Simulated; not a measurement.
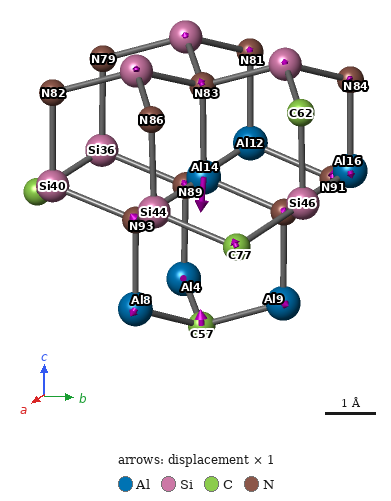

A relaxation of a crystal of Al₁₈Si₃₀C₃₀N₁₈ (a generated structure, set up in P1). The starting structure is drawn; purple arrows show the displacements (the part carried along by the change of the cell is left out), at their true length.

A ball-and-stick model of the atoms within 4.2 Å of the atom that moves most (axes of the cell of the calculation (origin shifted)), seen slightly off an axis.

The calculation used an electronic-structure code, DFT, PBEsol, PAW, plane waves. Set-up: plane-wave cutoff 420 eV; k-point mesh 1 × 1 × 1; mesh shifted by (0.25, 0.25, 0.25); no spin polarisation; cell relaxed at fixed alpha, beta, gamma; force threshold 0.03 eV/Å; at most 80 steps.

Which element moves most?

Aluminium: up to 0.74 Å, against 0.34 Å for carbon.

Describe the change and its energy.

An Al atom moves most relative to the cell: 0.74 Å roughly along −c. By element the largest moves are Al 0.74 Å, C 0.34 Å, N 0.32 Å, Si 0.21 Å. Cell: a 9.271 → 9.326 Å (+0.6 %), b 10.705 → 10.782 Å (+0.7 %), c 10.046 → 10.098 Å (+0.5 %). Volume +1.8 %. Some distances before and after: Al–C 3.098 → 2.036 Å, Al–N 1.920 → 2.813 Å, Al–N 1.875 → 2.183 Å, Al–N 1.909 → 2.140 Å. New bonds form: Al–C (3.10 → 2.04 Å). Bonds break: Al–N (1.92 → 2.81 Å). Bond angles that change, for instance: Al–N–Al 107.2° → 80.6°, Al–N–Al 107.4° → 82.9°, Al–N–Al 107.7° → 84.1°. The space group stays P1 (No. 1). Over 11 geometry steps the energy falls by 126 meV per atom. Largest force component: 7.4 eV/Å at the start, 0.0016 eV/Å at the end. Pressure: 3.95 GPa at the start and 0.00 GPa at the end. The run took 20 s on 1 × NVIDIA GB300 Max-Q with 8 threads of Arm Neoverse-V2, peak memory 2.1 GiB.
